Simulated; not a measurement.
# C3H7B: what the fields show

The calculation's input:

```
crystal:
  periodic: [false, false, false]
  atoms:
    - {symbol: C, position_ang: [-0.750194, 1.112673, 0.369417]}
    - {symbol: C, position_ang: [-0.382308, -0.183051, -0.314708]}
    - {symbol: B, position_ang: [0.970433, -0.404733, -0.983957]}
    - {symbol: C, position_ang: [0.657591, -1.121508, 0.324348]}
    - {symbol: H, position_ang: [-1.440354, 0.941554, 1.201306]}
    - {symbol: H, position_ang: [-1.223057, 1.808940, -0.327596]}
    - {symbol: H, position_ang: [0.133099, 1.611545, 0.777943]}
    - {symbol: H, position_ang: [-1.231380, -0.704280, -0.756085]}
    - {symbol: H, position_ang: [1.740721, -0.149750, -1.848049]}
    - {symbol: H, position_ang: [0.440972, -2.185973, 0.343297]}
    - {symbol: H, position_ang: [1.149878, -0.782514, 1.234484]}
basis:
  gaussian: {orbitals: def2-TZVPP}
hamiltonian: {xc: pbe0, dispersion: d4}
output: {orbitals: {seedname: orbitals}}
```

Launched as:

```sh
dft run in.yaml --threads 2 --pin off --events-out ev --progress --plain --max-ram 4352MiB
```

Geometry: PBE0-D4/def2-TZVP.

The calculation used RKS PBE0-D4/def2-TZVPP.

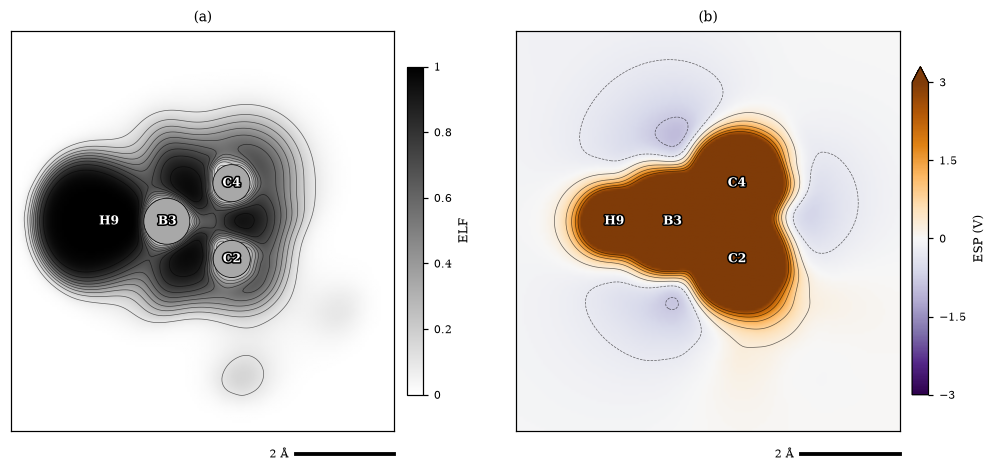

Figure 1. (a) electron localisation function; (b) electrostatic potential on the plane of atoms C2, B3 and C4. Grey discs cover the atomic cores in the ELF map.

### What do the fields say about this system?

- The section cuts through C, B and H sites.
- C–C (1.54 Å): the ELF peaks at about 0.90 between the atoms: localised, covalent bonding.
- C–B (1.52 Å): the ELF peaks at about 0.90 between the atoms; a covalent bond.
- B–H (1.19 Å): the ELF climbs to about 1 towards the hydrogen, as it does in any bond to H; an ordinary covalent bond to hydrogen.
- In this plane, outside the dense part of the molecule, the potential is most negative (−1.0 V) near C4.

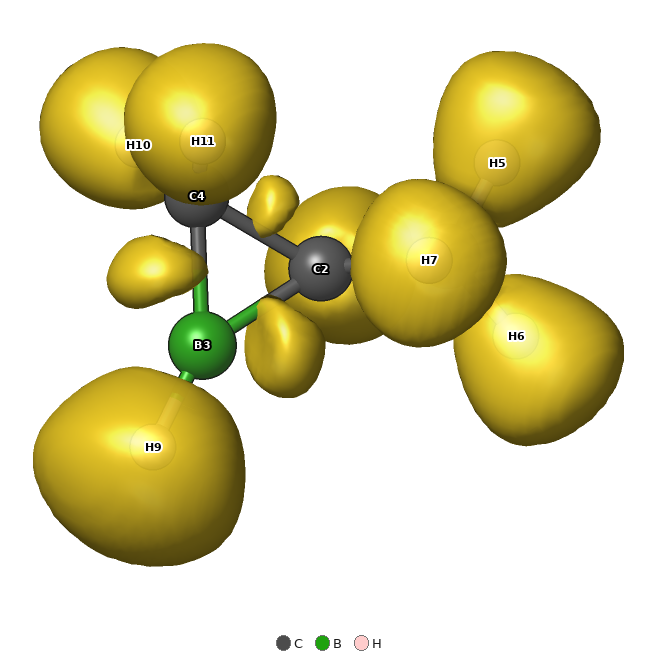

Figure 2. Isosurface of the electron localisation function at 0.85 (yellow), seen across its widest extent. Core shells and regions of very low density are left out.

### Describe the localisation domains.

At this value the surface marks out two regions between bonded B–C atoms (shared pairs), two regions between bonded C–C atoms (shared pairs) and seven regions around hydrogen nuclei. Along the contacts the grid gives the following. C–C (1.51 Å): the ELF peaks at about 0.95 between the atoms (a shared electron pair).

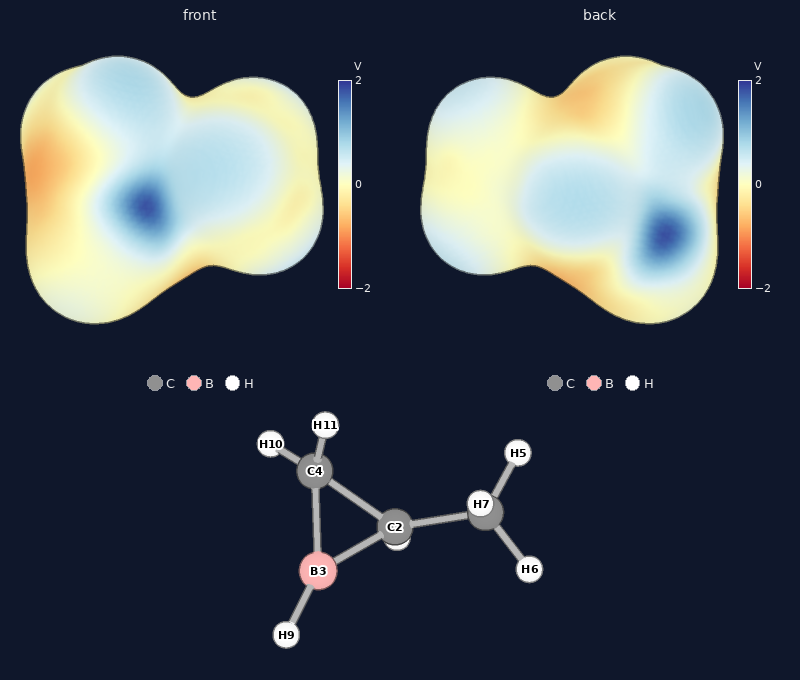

Figure 3. The molecular electrostatic potential painted on the density surface at 0.002 e/bohr³, seen from the front and from behind; the colour scale runs from red (negative) to blue (positive). The bare structure is drawn below in the same view.

### Describe the electrostatic potential map.

The most negative region (about −0.8 V) lies over C4, the most positive (about +1.7 V) over B3.

Timing: the PBE0-D4/def2-TZVPP single point behind this (11 atoms in its input) took 5 s (wall time) on 2 threads of Arm Neoverse N1. The host was shared with other jobs. The program was a development build.
